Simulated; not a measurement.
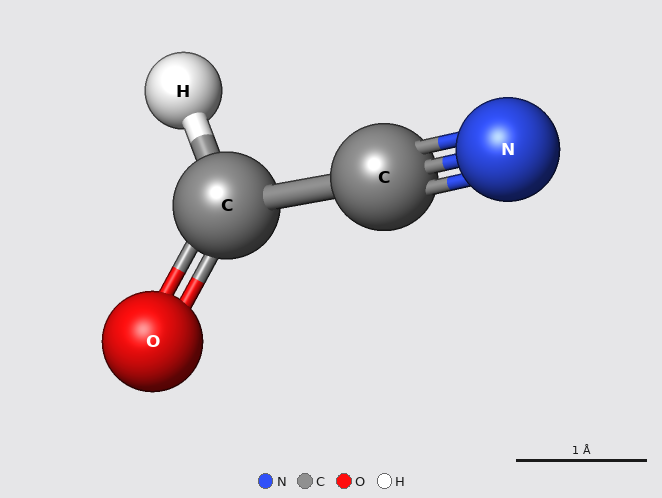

Starting geometry of the run.

Input file:

```yaml
crystal:
  periodic: [false, false, false]
  atoms:
    - {symbol: N, position_ang: [0.464081, -1.171133, 1.581603]}
    - {symbol: C, position_ang: [0.184297, -0.522575, 0.673947]}
    - {symbol: C, position_ang: [-0.122891, 0.328968, -0.479489]}
    - {symbol: O, position_ang: [-1.160926, 0.261847, -1.067175]}
    - {symbol: H, position_ang: [0.685340, 1.029193, -0.750286]}
basis:
  gaussian: {orbitals: def2-SVP}
hamiltonian: {xc: {name: revPBE}}
md: {timestep: 2 fs, n_steps: 20, ensemble: nvt_nose_hoover, temperature: 300, initial_velocities: maxwell_boltzmann, seed: 13}
```

Command:

```sh
dft run in.yaml --threads 2 --pin off --events-out ev --progress --plain --max-ram 4352MiB
```

What the program printed (its end):

```
mean field -5620.00381905 eV, -206.5313309745 hartree, gradient 1.0e-5 eV, S^2 0.000000; 1 other end points of the search recorded, 0 dependent functions left out
the calculation of the forces begins
reference -5620.00384156 eV, -206.5313318019 hartree; 14, 14 occupied and 47, 47 virtual orbitals, 689 factors
md step    20: t =    40.00 fs  T =   312.6 K  F+E_penalty+E_count = -5620.00381905 eV  E_kin = 0.121231 eV  conserved = -5619.88462065 eV  (26 SCF iters)
Total energy: -5620.00384156 eV, -206.5313318019 hartree
Atom 0 at     0.378110    -1.184140     1.571088 Å, force     0.164009     0.196783    -0.326216 eV/Å
Atom 1 at     0.272083    -0.484837     0.627082 Å, force     0.065427    -0.761349     1.352188 eV/Å
Atom 2 at    -0.097826     0.367062    -0.486237 Å, force     0.588786    -0.120944    -0.146833 eV/Å
Atom 3 at    -1.171208     0.212803    -1.014902 Å, force    -0.823347     0.287409    -0.641331 eV/Å
Atom 4 at     0.698489     1.084776    -0.795018 Å, force     0.005126     0.398100    -0.237807 eV/Å
Dipole moment:     0.262662     0.348428    -0.233283 e Å
```

The run converged.

Cost: the run behind this (5 atoms in its input) took 11 s of wall time on 2 threads of Arm Neoverse V2. The host was shared with other jobs. The program was a development build.
